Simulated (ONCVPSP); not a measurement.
**Run report: Re, pseudopotential generation**

- system: rhenium (Re, Z = 75), core [Xe] 4f14, reference valence 5d4 (an ion of charge +3), valence charge 7.
- method: ONCV potential, PW91, fully relativistic, made with ONCVPSP 4.0.1

Input:
```
# ATOM AND REFERENCE CONFIGURATION
# atsym  z   nc   nv     iexc    psfile
  Re 75.00   12    1  -109134      upf
#
#   n    l    f
    1    0    2.00
    2    0    2.00
    2    1    6.00
    3    0    2.00
    3    1    6.00
    3    2   10.00
    4    0    2.00
    4    1    6.00
    4    2   10.00
    4    3   14.00
    5    0    2.00
    5    1    6.00
    5    2    4.00
#
# PSEUDOPOTENTIAL AND OPTIMIZATION
# lmax
    3
#
#   l,   rc,      ep,       ncon, nbas, qcut
    0    1.65    0.26    4    8    5.00
    1    2.15    0.14    4    7    3.10
    2    2.10    0.00    5    9    6.80
    3    1.60    0.16    3    7    7.80
#
# LOCAL POTENTIAL
# lloc, lpopt,  rc(5),   dvloc0
    4    5    1.35    0.00
#
# VANDERBILT-KLEINMAN-BYLANDER PROJECTORs
# l, nproj, debl
    0    2    1.20
    1    2    3.30
    2    2    2.70
    3    2    3.40
#
# MODEL CORE CHARGE
# icmod, fcfact, rcfact
    3    3.25    1.55
#
# LOG DERIVATIVE ANALYSIS
# epsh1, epsh2, depsh
   -3.00    5.00    0.02
#
# OUTPUT GRID
# rlmax, drl
    6.00    0.01
#
# TEST CONFIGURATIONS
# ncnf
    4
# nvcnf
#   n    l    f
    2
    5    2    5.00
    6    0    2.00
#
    2
    5    2    5.00
    6    0    1.00
#
    1
    5    2    5.00
#
    3
    5    2    4.00
    6    0    2.00
    6    1    1.00
#
```

Hardware: 1 CPU thread, shared host.

Run as:
```bash
oncvpspr.x < Re.dat > Re.out
```

Log (extracts):
```
ONCVPSP  (Optimized Norm-Conservinng Vanderbilt PSeudopotential)
relativistic version 4.0.1

#   n    l    f        energy (Ha)
    1    0    2.00    -2.6312292D+03
    2    0    2.00    -4.5679181D+02
    2    1    6.00    -3.8417076D+02    -4.3709957D+02
    3    0    2.00    -1.0659334D+02
    3    1    6.00    -8.6318098D+01    -9.7812351D+01
    3    2   10.00    -6.9091398D+01    -7.1586040D+01
    4    0    2.00    -2.3114475D+01
    4    1    6.00    -1.6770143D+01    -1.9452552D+01
    4    2   10.00    -1.0267187D+01    -1.0762704D+01
    4    3   14.00    -2.6133028D+00    -2.7057545D+00
    5    0    2.00    -4.2225968D+00
    5    1    6.00    -2.7004574D+00    -3.1108319D+00
    5    2    4.00    -1.2007642D+00    -1.2415995D+00

Reference configufation results
  iterations    27
  all-electron total energy (Ha)   -1.67175071D+04

Begin loop to  construct optimized pseudo wave functions
and semi-local pseudopoentials for all angular momenta

WARNING wellstate: moderately localized bound state found for n= 6 l=  0
WARNING scattering state with energy  0.05000000
WARNING will be used for the first projector

   Wellstate for l =  0  n =  8 kap= -1
     eigenvalue =   0.0500
     asymptotic potential =   0.5500
     half-point radius =  6.5329

   Wellstate for l =  0  n =  9 kap= -1
     eigenvalue =   1.2500
     asymptotic potential =   1.7500
     half-point radius =  5.0773

Calculating optimized projector #   1

 for l=   0

    Fraction of norm inside rc  0.030192
    Optimizing pswf for qcut=   5.00 a_B^-1,  ecut=  12.49 Ha

optimize: ERROR ps0norm > uunorm, code will stop
```

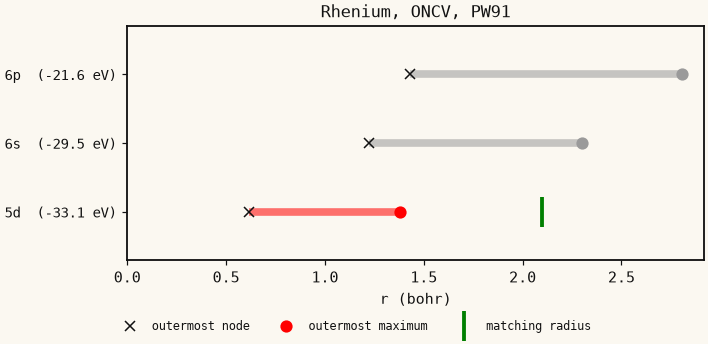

Fig. 1: Outer shells of the all-electron reference atom: each bar runs from the outermost node (or the nucleus) to the outermost maximum of u(r); the tick is the radius chosen for the pseudo-wave. Shells without a tick have no pseudo-wave of their own. Levels, nodes and maxima are from ld1.x, scalar-relativistic.

- Radii against the shells: 5d: 2.10 bohr, outside the maximum.

Outcome:

- outcome: ended with an error

Diagnosis:

The generator stopped with the message “optimize: ERROR ps0norm > uunorm, code will stop”. In words: the continuity conditions at rc already need more norm inside rc than the all-electron wave has, so norm conservation cannot be met. It was at work on the s channel when it stopped.

The ONCVPSP run behind this lasted 0.36 s of wall time on one thread (processor not recorded).
